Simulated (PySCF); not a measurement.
# NMR shielding calculation, with input and output: CuH

The run: NMR shielding calculation of CuH. Method and program: GIAO PBE0/pcSseg-1 NMR shielding, non-relativistic, IEF-PCM tetrahydrofuran (PySCF 2.14.0).

The geometry comes from this level: PBE0-D3(BJ)/def2-SVP. It belongs to a series of runs on one base structure; here: solvent tetrahydrofuran. Figures and captions count atoms from 1; the log counts them from 0 in places.

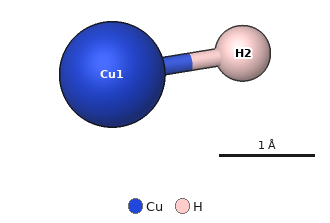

**Figure 1.** The input geometry (ball-and-stick view, seen at a tilt; atoms are numbered from 1 in the order of the input). Sticks mark near contacts.

Input
```
{"job": {"kind": "nmr", "xc": "PBE0", "basis": "pcSseg-1", "solvent": "tetrahydrofuran", "pop": false}, "charge": 0, "multiplicity": 1}
Cu     0.736664    -0.002760    -0.002494
H     -0.739232     0.004583    -0.011317
```

The first line tells a small driver script what to run in PySCF; the rest is the geometry in Å.

Hardware: 1 CPU thread, shared host.

Launched with:
```bash
OMP_NUM_THREADS=1 python <driver script> task.json out
```

Output
```
coarse grid: 9912 points
cycle   1  E = -1640.0362361351  dE =  1.265e-01  |g| = 2.826e+00  |ddm| = 1.554e+00
cycle   2  E = -1638.5230209698  dE =  1.513e+00  |g| = 5.520e+00  |ddm| = 2.617e+00
cycle   3  E = -1640.6289301985  dE = -2.106e+00  |g| = 6.644e-01  |ddm| = 1.373e+00
cycle   4  E = -1640.6719741802  dE = -4.304e-02  |g| = 1.060e-01  |ddm| = 3.708e-01
cycle   5  E = -1640.6731871859  dE = -1.213e-03  |g| = 8.470e-03  |ddm| = 7.658e-02
cycle   6  E = -1640.6732290689  dE = -4.188e-05  |g| = 9.606e-03  |ddm| = 2.783e-02
cycle   7  E = -1640.6732405759  dE = -1.151e-05  |g| = 3.326e-03  |ddm| = 1.103e-02
cycle   8  E = -1640.6732417161  dE = -1.140e-06  |g| = 1.711e-04  |ddm| = 3.103e-03
final grid: 18416 points
cycle   9  E = -1640.6732393130  dE =  1.189e-08  |g| = 4.882e-04  |ddm| = 3.111e-04
cycle  10  E = -1640.6732392109  dE =  1.022e-07  |g| = 1.287e-03  |ddm| = 5.403e-04
cycle  11  E = -1640.6732393307  dE = -1.198e-07  |g| = 7.550e-06  |ddm| = 3.912e-04
cycle  12  E = -1640.6732393307  dE = -1.091e-11  |g| = 1.425e-06  |ddm| = 8.882e-06
```

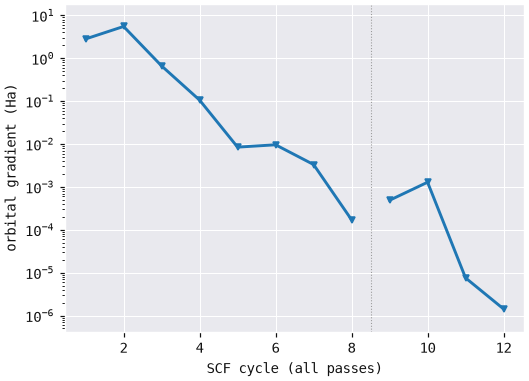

**Figure 2.** Convergence of the self-consistent field: orbital gradient against the SCF cycle. The dotted line marks the change from a coarse to the final integration grid. The first 8 cycles use a coarse grid, the final grid takes over at cycle 9, and the field converges after 12 cycles in all.

```
converged SCF energy = -1640.6732393307

GIAO shielding tensors (ppm)
atom      isotropic    diamagn.    paramagn.     s11        s22        s33       span
  0 Cu    1715.583    2402.436    -686.853   1370.673   1370.675   2405.401   1034.728
  1 H       32.513      28.544       3.969     27.231     27.231     43.078     15.847
```

Key numbers

| quantity | value |
| --- | --- |
| outcome | converged |
| total energy | −1640.673239 hartree |
| HOMO | −5.86 eV |
| LUMO | −0.58 eV |
| dipole moment | 4.28 D |
| isotropic shielding, Cu | 1715.6 ppm |
| isotropic shielding, H | 32.5 ppm |
| wall time | 0.65 s |
| peak memory | 0.28 GiB |

Hardware: one thread of Arm Neoverse V1. The machine was shared with other jobs.
